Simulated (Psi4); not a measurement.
# Single-point calculation, with input and output: AlBH2OF2 (charge +1)

- system: AlBH2OF2, charge +1, multiplicity 2
- method: wB97X-D/def2-SVPD, UKS (Psi4 1.11)

The geometry was optimised with wB97X-D/def2-SVPD.

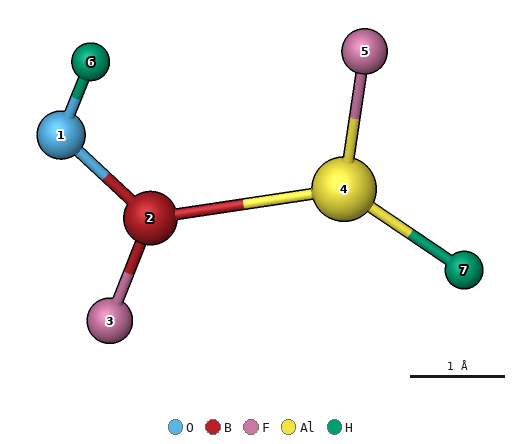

*The structure (ball-and-stick view, seen at a tilt; atoms are numbered from 1 in the order of the input). Sticks mark near contacts.*

Input (input.in):
```
memory 1600 MB

molecule mol {
  1 2
  O
  B 1 1.349293
  F 2 1.341551 1 115.10107
  Al 2 2.150148 3 122.17519 1 -179.98485
  F 4 1.691778 2 110.57436 3 179.97458
  H 1 0.959977 2 114.81887 3 179.99898
  H 4 1.576702 5 117.00638 6 -179.98403
  units angstrom
  symmetry c1
}

set {
  basis def2-SVPD
  reference uks
}

e, wfn = energy('wb97x-d', return_wfn=True)
```

Command:
```bash
psi4 -n 1 input.in input.out
```

The program's output:
```
Psi4 1.11 release

   => Loading Basis Set <=

    Name: DEF2-SVPD
    Role: ORBITAL
    Keyword: BASIS

   => WB97X-D: Empirical Dispersion <=

    Chai and Head-Gordon Dispersion Correction

        s6 =       1.000000

         ---------------------------------------------------------
                                   SCF
                              UKS Reference
                        1 Threads,   1525 MiB Core
         ---------------------------------------------------------

  ==> Geometry <==

    Molecular point group: c1
    Full point group: C1

    Geometry (in Angstrom), charge = 1, multiplicity = 2:

       Center              X                  Y                   Z               Mass
    ------------   -----------------  -----------------  -----------------  -----------------
         O           -0.000361700985    -0.945022992167    -1.609272187551    15.994914619570
         B           -0.000361700985    -0.945022992167    -0.259979187551    11.009305360000
         F           -0.000361700985    -2.159879092159     0.309128659798    18.998403162730
         AL           0.000119521855     0.863868253014     0.902366997300    26.981538530000
         F            0.000732270729     2.220260962433    -0.108727085196    18.998403162730
         H           -0.000377212409    -0.073710153994    -2.012223522482     1.007825032230
         H           -0.000116587525     1.129404409933     2.456548354293     1.007825032230

  Running in c1 symmetry.

  Rotational constants: A =      0.24373  B =      0.07173  C =      0.05542 [cm^-1]
  Rotational constants: A =   7306.75046  B =   2150.55155  C =   1661.52500 [MHz]
  Nuclear repulsion =  189.049889980951434

  Charge       = 1
  Multiplicity = 2
  Electrons    = 45
  Nalpha       = 23
  Nbeta        = 22

  ==> Algorithm <==

  SCF Algorithm Type is DF.
  DIIS enabled.
  MOM disabled.
  Fractional occupation disabled.
  Guess Type is SAD.
  Energy threshold   = 1.00e-06
  Density threshold  = 1.00e-06
  Integral threshold = 1.00e-12

  ==> Primary Basis <==

  Basis Set: DEF2-SVPD
    Blend: DEF2-SVPD
    Number of shells: 53
    Number of basis functions: 129
    Number of Cartesian functions: 139
    Spherical Harmonics?: true
    Max angular momentum: 2

  ==> DFT Potential <==

   => LibXC <=

    Version 7.1.2

   => Composite Functional: WB97X-D <=

    wB97X-D Hyb-GGA Exchange-Correlation Functional

    Deriv               =              1
    GGA                 =           TRUE
    Meta                =          FALSE

    Exchange Hybrid     =           TRUE
    MP2 Hybrid          =          FALSE

   => Exchange-Correlation Functionals <=

    1.0000   wB97X-D range-separated functional

   => Exact (HF) Exchange <=

    0.7780            HF,LR [omega = 0.2000]
    0.2220               HF

   => LibXC Density Thresholds  <==

    XC_HYB_GGA_XC_WB97X_D:  1.00E-14

   => Molecular Quadrature <=

    Radial Scheme          =       TREUTLER
    Pruning Scheme         =           NONE
    Nuclear Scheme         =       TREUTLER

    Blocking Scheme        =         OCTREE
    BS radius alpha        =              1
    Pruning alpha          =              1
    Radial Points          =             75
    Spherical Points       =            302
    Total Points           =         153109
    Total Blocks           =           1222
    Max Points             =            256
    Max Functions          =            126
    Weights Tolerance      =       1.00E-15

   => Loading Basis Set <=

    Name: (DEF2-SVPD AUX)
    Role: JKFIT
    Keyword: DF_BASIS_SCF

  ==> Integral Setup <==

  DFHelper Memory: AOs need 0.176 GiB; user supplied 0.649 GiB.
  SCF_SUBTYPE=INCORE selected. In-core MEM_DF algorithm will be used.
  Using in-core AOs.

  ==> MemDFJK: Density-Fitted J/K Matrices <==

    J tasked:                   Yes
    K tasked:                   Yes
    wK tasked:                  Yes
    Omega:                2.000E-01
    Memory [MiB]:               665
    Algorithm:                 Core
    Schwarz Cutoff:           1E-12
    Mask sparsity (%):       2.3797
    Fitting Condition:        1E-10

   => Auxiliary Basis Set <=

  Basis Set: (DEF2-SVPD AUX)
    Blend: DEF2-UNIVERSAL-JKFIT
    Number of shells: 150
    Number of basis functions: 470
    Number of Cartesian functions: 563
    Spherical Harmonics?: true
    Max angular momentum: 4

  Cached 100.0% of DFT collocation blocks in 0.468 [GiB].

  Minimum eigenvalue in the overlap matrix is 2.5739372929E-04.
  Reciprocal condition number of the overlap matrix is 3.2009379436E-05.
    Using symmetric orthogonalization.

  ==> Pre-Iterations <==

  SCF Guess: Superposition of Atomic Densities via on-the-fly atomic UHF (no occupation information).

   -------------------------
    Irrep   Nso     Nmo
   -------------------------
     A        129     129
   -------------------------
    Total     129     129
   -------------------------

  ==> Iterations <==

                           Total Energy        Delta E     RMS |[F,P]|

   @DF-UKS iter SAD:  -542.04773052320058   -5.42048e+02   0.00000e+00
   @DF-UKS iter   1:  -542.58809313376491   -5.40363e-01   5.75847e-03 DIIS/ADIIS
   @DF-UKS iter   2:  -542.37744959100417    2.10644e-01   8.46545e-03 DIIS/ADIIS
   @DF-UKS iter   3:  -542.79795263491235   -4.20503e-01   4.16628e-04 DIIS/ADIIS
   @DF-UKS iter   4:  -542.79881884036399   -8.66205e-04   3.50267e-04 DIIS/ADIIS
   @DF-UKS iter   5:  -542.79953302128729   -7.14181e-04   5.59385e-05 DIIS
   @DF-UKS iter   6:  -542.79959100645942   -5.79852e-05   2.28432e-05 DIIS
   @DF-UKS iter   7:  -542.79960252980482   -1.15233e-05   1.42120e-05 DIIS
   @DF-UKS iter   8:  -542.79960550268163   -2.97288e-06   6.28427e-06 DIIS
   @DF-UKS iter   9:  -542.79960652193995   -1.01926e-06   1.94772e-06 DIIS
   @DF-UKS iter  10:  -542.79960674497943   -2.23039e-07   8.57414e-07 DIIS
  Energy and wave function converged.

  ==> Post-Iterations <==

   Electrons on quadrature grid:
      Nalpha   =   23.0000022882 ; deviation = 2.288e-06
      Nbeta    =   22.0000035353 ; deviation = 3.535e-06
      Ntotal   =   45.0000058235 ; deviation = 5.823e-06

   @Spin Contamination Metric:   1.049164567E-02
   @S^2 Expected:                7.500000000E-01
   @S^2 Observed:                7.604916457E-01
   @S   Expected:                5.000000000E-01
   @S   Observed:                5.000000000E-01

    Orbital Energies [Eh]
    ---------------------

    Alpha Occupied:

       1A    -56.492268     2A    -25.074284     3A    -25.008376
       4A    -19.558135     5A     -7.233247     6A     -4.555785
       7A     -3.101077     8A     -3.098091     9A     -3.094177
      10A     -1.539598    11A     -1.440923    12A     -1.390041
      13A     -0.932316    14A     -0.870703    15A     -0.828803
      16A     -0.792881    17A     -0.769323    18A     -0.755093
      19A     -0.719654    20A     -0.710772    21A     -0.704615
      22A     -0.702564    23A     -0.653075

    Alpha Virtual:

      24A     -0.250042    25A     -0.147293    26A     -0.147127
      27A     -0.131275    28A     -0.095311    29A     -0.061555
      30A     -0.039104    31A     -0.022302    32A     -0.018089
      33A      0.002463    34A      0.011263    35A      0.021539
      36A      0.035686    37A      0.041955    38A      0.059971
      39A      0.066126    40A      0.070504    41A      0.076662
      42A      0.098979    43A      0.106373    44A      0.115828
      45A      0.127062    46A      0.150716    47A      0.150776
      48A      0.164367    49A      0.167411    50A      0.177644
      51A      0.192535    52A      0.212444    53A      0.227835
      54A      0.229724    55A      0.246477    56A      0.263658
      57A      0.264388    58A      0.270867    59A      0.296077
      60A      0.304584    61A      0.314759    62A      0.333506
      63A      0.353201    64A      0.363179    65A      0.366077
      66A      0.380138    67A      0.388445    68A      0.422970
      69A      0.429150    70A      0.450626    71A      0.466436
      72A      0.479556    73A      0.497789    74A      0.519749
      75A      0.531934    76A      0.555187    77A      0.570283
      78A      0.609753    79A      0.644061    80A      0.650707
      81A      0.671991    82A      0.674673    83A      0.718406
      84A      0.737535    85A      0.749819    86A      0.793775
      87A      0.810022    88A      0.861757    89A      0.884643
      90A      0.929140    91A      1.005498    92A      1.039818
      93A      1.110485    94A      1.238911    95A      1.287081
      96A      1.290947    97A      1.331539    98A      1.349341
      99A      1.399091   100A      1.460504   101A      1.503581
     102A      1.538142   103A      1.554243   104A      1.642096
     105A      1.671742   106A      1.698236   107A      1.709586
     108A      1.754514   109A      1.784185   110A      1.904981
     111A      1.943976   112A      2.034670   113A      2.095533
     114A      2.196346   115A      2.744475   116A      2.860804
     117A      2.889794   118A      3.199988   119A      3.202240
     120A      3.223743   121A      3.230888   122A      3.239925
     123A      3.257341   124A      3.274706   125A      3.297106
     126A      3.347717   127A      3.408393   128A      3.692399
     129A      3.760287

    Beta Occupied:

       1A    -56.491620     2A    -25.071335     3A    -25.006845
       4A    -19.554737     5A     -7.228930     6A     -4.555109
       7A     -3.100776     8A     -3.095228     9A     -3.093154
      10A     -1.531989    11A     -1.436915    12A     -1.380461
      13A     -0.926585    14A     -0.849117    15A     -0.799506
      16A     -0.788985    17A     -0.757732    18A     -0.736462
      19A     -0.708912    20A     -0.702574    21A     -0.699584
      22A     -0.666493

    Beta Virtual:

      23A     -0.405624    24A     -0.239262    25A     -0.140611
      26A     -0.122730    27A     -0.122176    28A     -0.093034
      29A     -0.059208    30A     -0.034977    31A     -0.021355
      32A     -0.010959    33A      0.003481    34A      0.013490
      35A      0.027019    36A      0.037441    37A      0.045472
      38A      0.062735    39A      0.068620    40A      0.074947
      41A      0.080297    42A      0.099413    43A      0.109110
      44A      0.116321    45A      0.129592    46A      0.151609
      47A      0.153200    48A      0.165852    49A      0.172455
      50A      0.182054    51A      0.194943    52A      0.217132
      53A      0.228733    54A      0.231691    55A      0.250039
      56A      0.265644    57A      0.268861    58A      0.274180
      59A      0.297466    60A      0.306116    61A      0.319849
      62A      0.335789    63A      0.359083    64A      0.367466
      65A      0.368086    66A      0.384075    67A      0.390936
      68A      0.422119    69A      0.431374    70A      0.459095
      71A      0.469838    72A      0.482283    73A      0.501780
      74A      0.526262    75A      0.535992    76A      0.558661
      77A      0.572270    78A      0.613728    79A      0.647746
      80A      0.655339    81A      0.672801    82A      0.677541
      83A      0.721235    84A      0.742234    85A      0.755772
      86A      0.794107    87A      0.821365    88A      0.866915
      89A      0.896585    90A      0.934398    91A      1.007861
      92A      1.048447    93A      1.124392    94A      1.248533
      95A      1.296541    96A      1.309546    97A      1.342117
      98A      1.350530    99A      1.407747   100A      1.466796
     101A      1.515323   102A      1.547700   103A      1.584360
     104A      1.659064   105A      1.686328   106A      1.699095
     107A      1.717957   108A      1.759641   109A      1.786618
     110A      1.913205   111A      1.958477   112A      2.040972
     113A      2.100676   114A      2.199015   115A      2.755332
     116A      2.863232   117A      2.901617   118A      3.205367
     119A      3.208796   120A      3.226438   121A      3.233517
     122A      3.244092   123A      3.264319   124A      3.277980
     125A      3.303225   126A      3.351660   127A      3.414371
     128A      3.699548   129A      3.765348

    Final Occupation by Irrep:
              A
    DOCC [    22 ]
    SOCC [     1 ]
    NA   [    23 ]
    NB   [    22 ]

  @DF-UKS Final Energy:  -542.79960674497943

   => Energetics <=

    Nuclear Repulsion Energy =            189.0498899809514342
    One-Electron Energy =               -1118.8252572527637767
    Two-Electron Energy =                 424.4390135868080733
    DFT Exchange-Correlation Energy =     -37.4612140922908310
    Empirical Dispersion Energy =          -0.0020389676843476
    VV10 Nonlocal Energy =                  0.0000000000000000
    Total Energy =                       -542.7996067449794282

  UHF NO Occupations:
  HONO-2 :   21  A 1.9995395
  HONO-1 :   22  A 1.9956019
  HONO-0 :   23  A 1.0000000
  LUNO+0 :   24  A 0.0043981
  LUNO+1 :   25  A 0.0004605
  LUNO+2 :   26  A 0.0001397
  LUNO+3 :   27  A 0.0001369

Computation Completed

Properties will be evaluated at   0.000000,   0.000000,   0.000000 [a0]

Properties computed using the SCF density matrix

 Multipole Moments:

 ------------------------------------------------------------------------------------
     Multipole            Electronic (a.u.)      Nuclear  (a.u.)        Total (a.u.)
 ------------------------------------------------------------------------------------

 L = 1.  Multiply by 2.5417464519 to convert [e a0] to [Debye]
 Dipole X            :          0.0000901           -0.0005801           -0.0004900
 Dipole Y            :         -0.6965776            1.0282368            0.3316592
 Dipole Z            :          1.1955973           -0.3691835            0.8264139
 Magnitude           :                                                    0.8904819

 ------------------------------------------------------------------------------------

	total time  =         15 seconds =       0.25 minutes

    Psi4 run time: 0:00:14.62
```

Key numbers:

```tsv
quantity	value
outcome	converged
total energy	−542.799607 hartree
dispersion energy	−0.002039 hartree
basis functions	129
⟨S²⟩	0.760
hardware	1 thread of Intel Xeon @ 2.50GHz (Skylake/Cascade Lake), 96 GiB of memory available, shared host
wall time	16 s
peak memory	0.87 GiB
```
